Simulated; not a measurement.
# 2 CH3CN + 5 CH4 in a periodic box: molecular dynamics, part 2 of 3

Purpose: to see how the packed molecules move, order and perhaps react. The start is relaxed first. Runs: 50 steps of 0.5 fs under a Langevin thermostat at 400 K; 70 steps of 3 fs at constant energy, with velocities drawn for 400 K. The molecules were packed at random to 0.501 g/cm³.

DFT r2SCAN, plane waves, PAW, scalar-relativistic, no spin polarisation. Earlier steps stand in the parts before.

### Step 7. Snapshots as a file

Positions (Å) and forces (eV/Å):

```xyz
37
Lattice="8.133 0.000 0.000 0.000 8.133 0.000 0.000 0.000 8.133" Properties=species:S:1:pos:R:3:forces:R:3 pbc="T T T" time_fs=8.5 T=239 dE=1.1694
C     2.902    7.808    0.216   -1.273    3.516   -2.226
C     3.337    6.843    1.039   -0.499   -0.010   -0.215
N     3.645    5.963    1.652    1.551   -3.860    2.982
H     3.349    8.739    0.552    0.056    0.401   -0.324
H     3.186    7.594   -0.805    0.168    0.145   -0.353
H     1.820    7.948    0.221   -0.019   -0.155    0.146
C     1.795    3.184    2.055    1.108    0.053   -0.356
C     2.837    2.421    2.696   -0.877    1.098   -0.911
N     3.680    1.849    3.202    1.431   -1.140    0.901
H     2.031    4.258    2.130   -0.333   -0.412   -0.025
H     1.717    2.871    1.020    0.133    0.173   -0.308
H     0.900    2.869    2.509   -1.454    0.194    0.689
C     2.343    4.818    6.219   -1.655   -0.370    0.713
H     1.445    5.464    6.187    0.651   -0.114    0.000
H     3.263    5.355    6.188    0.536    0.407    0.553
H     2.337    4.220    5.347   -0.123   -0.626   -1.088
H     2.194    4.107    7.055    0.579    0.679   -0.204
C     6.022    6.481    6.430   -0.613   -0.688    0.499
H     6.371    5.440    6.348   -0.998    0.083   -0.105
H     6.979    6.979    6.422   -0.257    1.030    0.429
H     5.309    6.632    7.271    1.476   -0.221    0.254
H     5.358    6.817    5.651    0.474   -0.210   -1.097
C    -0.031    6.603    2.092    1.490    0.621    1.787
H     0.752    7.361    2.270   -0.088   -0.227   -0.200
H     0.006    6.021    3.044   -0.007   -0.197   -1.115
H     0.235    6.093    1.169   -0.573   -0.236    0.227
H    -0.936    7.165    2.151   -0.881    0.020   -0.673
C     0.794    0.663    5.257    0.525    0.079    0.170
H     0.099    1.083    5.974   -0.417   -0.187   -0.053
H     0.340    0.465    4.295   -0.335    0.183   -0.053
H     1.169   -0.306    5.621    0.150    0.588   -0.037
H     1.574    1.428    5.132    0.079   -0.632   -0.005
C     5.142    2.445    6.810    0.637    0.146   -0.722
H     4.679    2.804    7.690    0.011    0.436    1.347
H     4.624    1.530    6.580   -0.016   -0.304   -0.558
H     6.230    2.253    6.915   -0.810    0.231    0.111
H     4.950    3.227    6.069    0.174   -0.492   -0.180
37
Lattice="8.133 0.000 0.000 0.000 8.133 0.000 0.000 0.000 8.133" Properties=species:S:1:pos:R:3:forces:R:3 pbc="T T T" time_fs=16.5 T=404 dE=0.5116
C     2.879    7.803    0.196    0.982    0.539    0.227
C     3.379    6.796    1.094   -0.030   -2.778    1.151
N     3.694    5.854    1.721   -0.368    2.102   -1.067
H     3.413    8.715    0.494   -0.229    0.110   -0.492
H     3.149    7.503   -0.822   -0.128    0.298    0.119
H     1.813    7.968    0.289   -0.137   -0.160    0.029
C     1.820    3.244    2.080   -1.005    0.080    1.265
C     2.848    2.464    2.691    1.220   -0.438    0.378
N     3.713    1.874    3.186   -0.472    0.138   -0.230
H     2.028    4.305    2.247    0.027   -0.138   -0.347
H     1.711    2.984    1.050   -0.041    0.090   -0.721
H     0.878    2.995    2.607    0.234    0.179   -0.355
C     2.281    4.814    6.192    0.938    0.379   -1.219
H     1.422    5.474    6.189   -0.206   -0.037   -0.104
H     3.203    5.442    6.241   -0.655   -0.640    0.123
H     2.342    4.226    5.247   -0.180    0.500    0.658
H     2.221    4.133    7.014    0.108   -0.252    0.511
C     5.986    6.484    6.384    0.378    1.515   -1.136
H     6.205    5.453    6.379    0.550   -1.186   -0.005
H     6.908    7.102    6.496   -0.661   -0.611   -0.270
H     5.385    6.668    7.252   -0.576    0.244    0.228
H     5.481    6.718    5.405    0.370    0.027    1.183
C     0.002    6.646    2.122   -1.265    0.155   -1.817
H     0.770    7.410    2.120    0.099   -0.069    0.434
H    -0.015    6.004    2.971    0.369   -0.283    0.777
H     0.141    6.013    1.208   -0.181    0.532    0.723
H    -1.006    7.130    2.063    0.885   -0.358   -0.054
C     0.834    0.658    5.230   -1.416   -0.887    0.075
H     0.106    0.924    6.018    0.403    0.268   -0.402
H     0.242    0.414    4.319    0.539    0.218    0.619
H     1.310   -0.258    5.587    0.187    0.136   -0.295
H     1.552    1.430    5.033    0.283    0.313    0.025
C     5.164    2.447    6.803   -2.740   -0.091    0.985
H     4.772    2.837    7.793    0.576   -0.528   -1.112
H     4.556    1.580    6.471    0.440    0.359    0.398
H     6.171    2.184    6.857    1.585   -0.364    0.160
H     4.986    3.188    6.055    0.118    0.640   -0.444
37
Lattice="8.133 0.000 0.000 0.000 8.133 0.000 0.000 0.000 8.133" Properties=species:S:1:pos:R:3:forces:R:3 pbc="T T T" time_fs=25.0 T=251 dE=1.2086
C     2.888    7.789    0.177    0.423   -1.272    0.731
C     3.374    6.690    1.126   -0.890    2.209   -2.086
N     3.752    5.803    1.745    0.313   -0.534    0.575
H     3.428    8.730    0.345   -0.200   -0.366    0.129
H     3.059    7.453   -0.856    0.136    0.062    0.407
H     1.803    7.916    0.281    0.384    0.061    0.163
C     1.811    3.304    2.136   -0.765   -0.463   -0.533
C     2.887    2.511    2.684   -0.680    0.341   -0.155
N     3.717    1.891    3.180    0.520   -0.404    0.155
H     2.038    4.336    2.264    0.444    0.883    0.057
H     1.690    3.148    1.037   -0.052   -0.111    0.940
H     0.861    3.158    2.690    0.463   -0.379   -0.454
C     2.256    4.796    6.152   -0.520   -0.969    0.744
H     1.368    5.403    6.093   -0.429    0.082    0.456
H     3.094    5.430    6.257    1.040    0.642   -0.293
H     2.277    4.222    5.243    0.408   -0.260   -0.312
H     2.303    4.113    7.028   -0.479    0.467   -0.624
C     5.943    6.495    6.320   -0.063   -2.739    0.413
H     6.075    5.356    6.390    0.945    1.752    0.085
H     6.738    7.170    6.445    2.007   -0.006   -0.224
H     5.433    6.713    7.238   -1.629    0.287   -0.246
H     5.579    6.602    5.317   -1.198    0.712   -0.025
C    -0.014    6.686    2.127    0.756   -0.442    0.656
H     0.820    7.418    2.033   -0.786   -0.684    0.644
H     0.007    5.967    2.976    0.244    1.137   -0.063
H     0.029    6.019    1.315    0.367   -0.766   -1.483
H    -0.979    7.118    2.026   -0.708    0.725    0.349
C     0.851    0.644    5.206    0.459    0.459    0.484
H     0.160    0.851    6.020    0.292    0.576    0.139
H     0.235    0.350    4.386   -0.021   -0.245   -0.740
H     1.499   -0.140    5.532    0.096   -1.020    0.031
H     1.587    1.419    4.950   -0.838    0.269    0.101
C     5.133    2.461    6.799    1.923    0.757   -0.258
H     4.896    2.853    7.768   -0.374    0.205    0.529
H     4.480    1.685    6.502   -0.462   -0.953   -0.166
H     6.213    2.139    6.856   -1.209    0.100   -0.281
H     5.044    3.258    6.056    0.085   -0.116    0.158
```

Reading of run 1. Against a set 400 K the second half averages 318 K, going from 352 to 251 K over that half; 23 meV/atom has gone into potential energy, and a thermostat that acts over some 50 fs has not made it up in 25 fs. Over the second half H atoms stand 0.2 Å (root mean square) from where they began, and the farthest move is 0.5 Å.

### Step 8. Run 2

70 steps of 3 fs at constant energy, with velocities drawn for 400 K, starting from the last frame of an earlier run, with new velocities. H is given a mass of 2.014 u.

Contents of input.yaml:

```yaml
accuracy: low
crystal:
  lattice:
    - [8.132683, 0.0, 0.0]
    - [0.0, 8.132683, 0.0]
    - [0.0, 0.0, 8.132683]
  atoms:
    - { symbol: C, position: [0.35511599, 0.95772844, 0.02177321] }
    - { symbol: C, position: [0.41482125, 0.822597, 0.13846825] }
    - { symbol: "N", position: [0.46141519, 0.71360398, 0.21455291] }
    - { symbol: H, position: [0.42151595, 1.07344501, 0.04236632] }
    - { symbol: H, position: [0.37619317, 0.91641184, -0.10527052] }
    - { symbol: H, position: [0.22170861, 0.97340572, 0.03449254] }
    - { symbol: C, position: [0.22269783, 0.40628613, 0.2626948] }
    - { symbol: C, position: [0.35503224, 0.30878361, 0.33008135] }
    - { symbol: "N", position: [0.45703078, 0.23249071, 0.39096285] }
    - { symbol: H, position: [0.25058869, 0.53311933, 0.27838909] }
    - { symbol: H, position: [0.20779926, 0.38707213, 0.12746907] }
    - { symbol: H, position: [0.10591491, 0.38831808, 0.33073643] }
    - { symbol: C, position: [0.27741715, 0.58977879, 0.75643887] }
    - { symbol: H, position: [0.16816925, 0.6644061, 0.74915823] }
    - { symbol: H, position: [0.38037491, 0.66771018, 0.76936063] }
    - { symbol: H, position: [0.27997684, 0.51915153, 0.644729] }
    - { symbol: H, position: [0.28312741, 0.5057403, 0.86417374] }
    - { symbol: C, position: [0.73073289, 0.79864228, 0.77706905] }
    - { symbol: H, position: [0.74701842, 0.65863225, 0.78572] }
    - { symbol: H, position: [0.8284507, 0.8816464, 0.79246377] }
    - { symbol: H, position: [0.66800601, 0.82541034, 0.8900327] }
    - { symbol: H, position: [0.68602113, 0.81176836, 0.65377907] }
    - { symbol: C, position: [-0.00172854, 0.82211171, 0.26159588] }
    - { symbol: H, position: [0.1008309, 0.91209198, 0.24994202] }
    - { symbol: H, position: [0.00089605, 0.73372035, 0.3659184] }
    - { symbol: H, position: [0.00351, 0.74016564, 0.16166317] }
    - { symbol: H, position: [-0.12040948, 0.87525559, 0.2491054] }
    - { symbol: C, position: [0.10469355, 0.07919552, 0.64018458] }
    - { symbol: H, position: [0.01972131, 0.10464222, 0.74018523] }
    - { symbol: H, position: [0.02885192, 0.04303403, 0.53936764] }
    - { symbol: H, position: [0.18429392, -0.0172644, 0.6801589] }
    - { symbol: H, position: [0.19509332, 0.17448937, 0.6086177] }
    - { symbol: C, position: [0.6311614, 0.30263692, 0.8360434] }
    - { symbol: H, position: [0.60207337, 0.35082798, 0.95510711] }
    - { symbol: H, position: [0.55084492, 0.20722065, 0.79950516] }
    - { symbol: H, position: [0.76394274, 0.26298457, 0.84302505] }
    - { symbol: H, position: [0.62016463, 0.40056549, 0.74461307] }
basis:
  ecutwfc: 500.0
kpoints:
  mp_grid: { grid: [1, 1, 1] }
hamiltonian:
  xc: r2scan
scf:
  occupations: { method: fermi_dirac, width: 0.05 }
  lower_state_search: "off"
  max_iter: 64
md:
  timestep: 3.0
  n_steps: 70
  ensemble: nve
  temperature: 400.0
  initial_velocities: maxwell_boltzmann
  seed: 244197
  masses: [{ species: H, mass: 2.014 }]
```

Command:

```console
$ dft run input.yaml --threads 1 --pin off --max-ram 3072MiB --backend cpu --events-out ev --progress --plain --runs-dir out
```

Output (excerpt; [...] marks lines left out):

```text
Warning: md: disabling space-group detection — thermal motion breaks the input geometry's symmetry, so no spatial operation reduces the k-mesh or symmetrises the density; time reversal is kept, so that k and −k are solved as one point where they differ and the mesh holds both, and exact [...]
settings of this run that can trade accuracy for cost: accuracy: low. Do not mix this run's numbers with those of runs without the same settings; the input reference describes each key
Warning: RAYON_NUM_THREADS=1 ignored (pool sized by the plan → 1); use --threads N
[...]
Pseudopotentials: kind: paw
[...]
Symmetry: 1 space group operations
k-points: 1
[...]
SCF iter   1: F=-3453.776081 eV  HF=-3454.608311 eV  |F-HF|=8.32e-1  |Δ(HF+E_count)|=         —  Δρ=4.83e-3  dr2=1.64e-1  dr2_τ=2.63e0  ethr=1.77e-3  ⟨swp⟩=6.0  Hψ=364  notcnv=0  defer=13
[...]
md step     0: t =     0.00 fs  T =   400.0 K  F+E_penalty+E_count = -3453.86205507 eV  E_kin = 1.861344 eV  conserved = -3452.00071108 eV  (10 SCF iters)
[...]
md step     2: t =     6.00 fs  T =   408.1 K  F+E_penalty+E_count = -3453.86682072 eV  E_kin = 1.899197 eV  conserved = -3451.96762350 eV  (10 SCF iters)
[...]
md step     3: t =     9.00 fs  T =   312.4 K  F+E_penalty+E_count = -3453.20118106 eV  E_kin = 1.453807 eV  conserved = -3451.74737385 eV  (10 SCF iters)
```

### Step 9. The log goes on: dynamics from the last frame of the run before

Output, continued (excerpt; [...] marks lines left out):

```text
md step     4: t =    12.00 fs  T =   387.0 K  F+E_penalty+E_count = -3453.77126665 eV  E_kin = 1.800760 eV  conserved = -3451.97050694 eV  (9 SCF iters)
[...]
md step    19: t =    57.00 fs  T =   358.9 K  F+E_penalty+E_count = -3453.54427615 eV  E_kin = 1.670247 eV  conserved = -3451.87402875 eV  (10 SCF iters)
[...]
  atom   7  C      0.89884895     1.19206273     2.56751124
  atom   8  C     -0.60217218     0.52648091    -0.58137699
[...]
--- MD trajectory: 70 steps, t = 0.0 → 210.0 fs ---
  final state: T = 314.4 K   F+E_penalty+E_count = -3453.40768056 eV   E_kin = 1.462887 eV
  conserved energy: peak-to-peak 2.805e-1 eV (7.582e-3 eV/atom) over 210.0 fs
settings of this run that can trade accuracy for cost: accuracy: low. Do not mix this run's numbers with those of runs without the same settings; the input reference describes each key
```

Run time: 21 min. Hardware: 1 thread of Intel Xeon Platinum 8488C (Sapphire Rapids), shared host; peak memory 0.94 GiB.

### Step 10. What the atoms did

One step in 3; energies are changes from step 0; msd is the mean square displacement from the start, the centre of mass held:

| time (fs) | T (K) | potential energy change (meV/atom) | total energy change (meV/atom) | msd H (Å²) | msd C (Å²) | msd N (Å²) |
| --- | --- | --- | --- | --- | --- | --- |
| 0.0 | 400 | 0.0 | 0.00 | 0.000 | 0.000 | 0.000 |
| 9.0 | 312 | 17.9 | 6.85 | 0.032 | 0.005 | 0.002 |
| 18.0 | 409 | -0.4 | 0.70 | 0.058 | 0.018 | 0.011 |
| 27.0 | 329 | 11.9 | 2.91 | 0.083 | 0.036 | 0.020 |
| 36.0 | 357 | 10.2 | 4.83 | 0.163 | 0.051 | 0.025 |
| 45.0 | 336 | 9.6 | 1.56 | 0.253 | 0.078 | 0.031 |
| 54.0 | 372 | 8.0 | 4.50 | 0.315 | 0.113 | 0.042 |
| 63.0 | 321 | 13.3 | 3.44 | 0.433 | 0.136 | 0.058 |
| 72.0 | 389 | 2.7 | 1.30 | 0.573 | 0.166 | 0.067 |
| 81.0 | 340 | 14.2 | 6.61 | 0.690 | 0.205 | 0.080 |
| 90.0 | 321 | 14.0 | 4.01 | 0.832 | 0.232 | 0.103 |
| 99.0 | 431 | -2.4 | 1.46 | 0.996 | 0.257 | 0.153 |
| 108.0 | 309 | 16.9 | 5.45 | 1.136 | 0.288 | 0.187 |
| 117.0 | 405 | 3.4 | 4.02 | 1.315 | 0.314 | 0.200 |
| 126.0 | 338 | 11.6 | 3.85 | 1.504 | 0.336 | 0.227 |
| 135.0 | 388 | 6.1 | 4.53 | 1.639 | 0.350 | 0.262 |
| 144.0 | 355 | 8.4 | 2.75 | 1.817 | 0.369 | 0.277 |
| 153.0 | 339 | 10.6 | 2.98 | 1.974 | 0.400 | 0.287 |
| 162.0 | 329 | 12.5 | 3.65 | 2.055 | 0.416 | 0.311 |
| 171.0 | 372 | 3.1 | -0.35 | 2.200 | 0.414 | 0.343 |
| 180.0 | 325 | 12.4 | 2.94 | 2.279 | 0.441 | 0.395 |
| 189.0 | 344 | 8.2 | 1.20 | 2.268 | 0.478 | 0.446 |
| 198.0 | 333 | 9.6 | 1.20 | 2.335 | 0.485 | 0.469 |
| 207.0 | 305 | 13.9 | 1.92 | 2.409 | 0.499 | 0.485 |
| 210.0 | 314 | 12.3 | 1.51 | 2.442 | 0.500 | 0.491 |

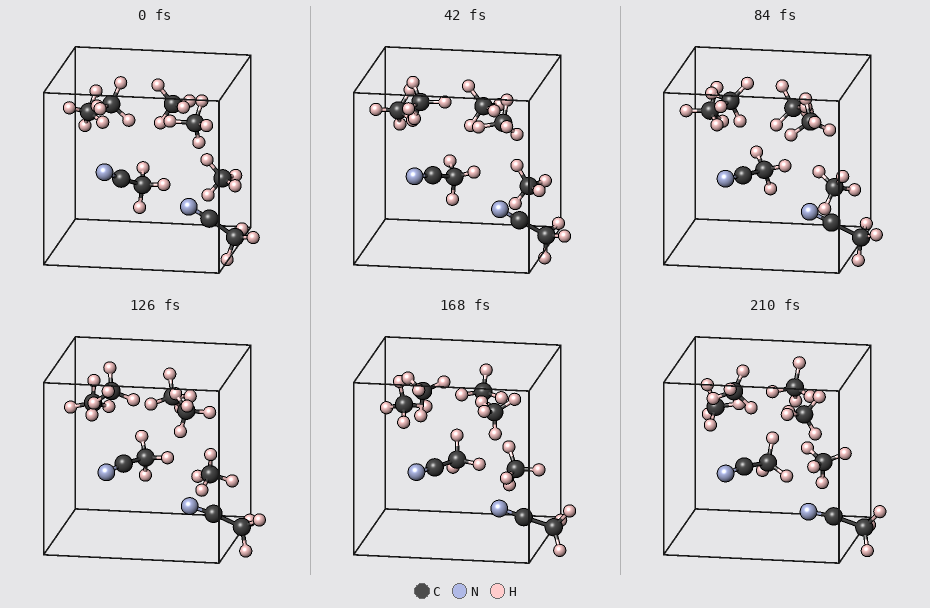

Six frames of the run, seen slightly off an axis. Each atom of the cell is drawn once. Atoms are followed across the cell's faces. Sticks are the contacts of the first frame, kept unless stretched by 40 %.

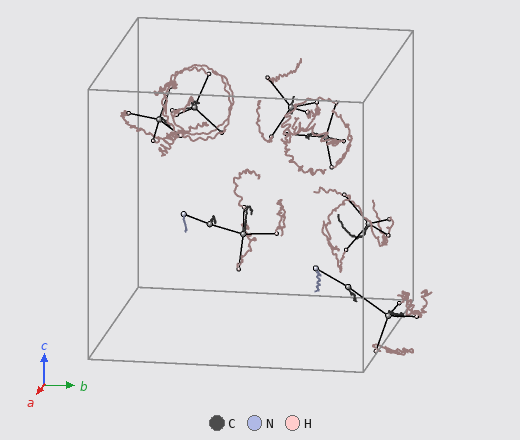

The track of every atom over the whole run, drawn from its starting place (pale balls).

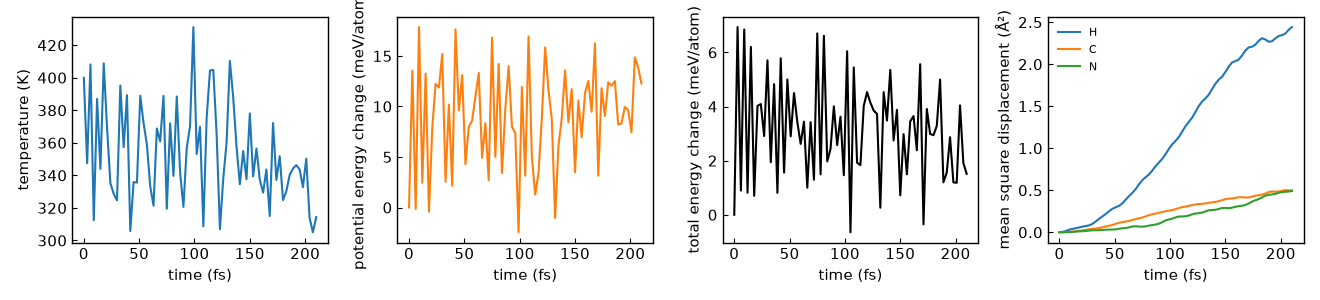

Traces against time; each panel has its own scale.

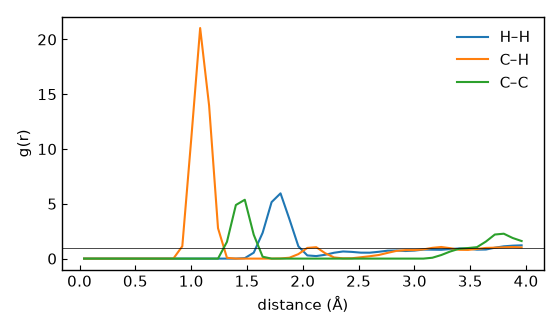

Pair distribution functions over the second half of the run, in bins of 0.08 Å, lightly smoothed, out to 4.1 Å.

First peaks of g(r) (not always the tallest), and, where a minimum follows, the mean number of second-named atoms round a first-named one up to the next minimum:

| pair | peak (Å) | height | minimum (Å) | neighbours |
| --- | --- | --- | --- | --- |
| H–H | 1.80 | 6.0 | 2.12 | 2.9 |
| C–H | 1.08 | 21.0 | 1.40 | 2.9 |
| C–C | 1.48 | 5.4 | 1.72 | 0.4 |

(Continued in part 3 of 3.)
